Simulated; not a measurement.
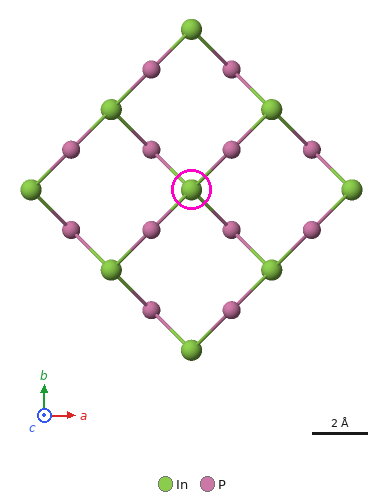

Perfect InP. Style: ball-and-stick. Shown: the atoms within 6.0 Å of one point, in a slice 4.2 Å thick across the line of sight, along the c axis.

Level of theory: DFT, PBEsol, PAW, plane waves. Settings: plane-wave cutoff 420 eV; k-point mesh 1 × 1 × 1; mesh shifted by (0.25, 0.25, 0.25); collinear spin. Fermi-Dirac smearing of 0.01 eV. A uniform background neutralises the charged cell. The axes drawn are those of the host's conventional cell.

An indium atom is replaced by tin at the ringed place, in charge state −1. The supercell has 128 sites, and the atoms are relaxed at the host's cell.

How do the neighbours respond?

Answer. In the host the In atom has 4 P at 2.55 Å; the Sn atom ends with 4 P at 2.55 Å. Of the host's atoms, an indium atom moves furthest from its site, by 0.03 Å. The cell ends without a net magnetic moment.

The relaxed defect, seen from the same direction:

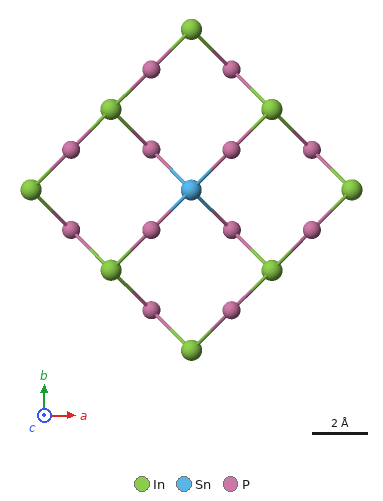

Limits of the set-up: the cell is charged, on a uniform background, and energies carry no finite-size correction.

The PBEsol relaxation behind this (128 atoms in its input) needed 16 s on one NVIDIA GB200 GPU, with 8 threads of Arm Neoverse V2. Launch command: `dft run in.yaml --threads 8 --pin off --max-ram 118750MiB --runs-dir r --events-out ev --progress --plain --backend cuda --devices 0, --max-vram 170GiB`. The machine was shared, and the program was a development build.
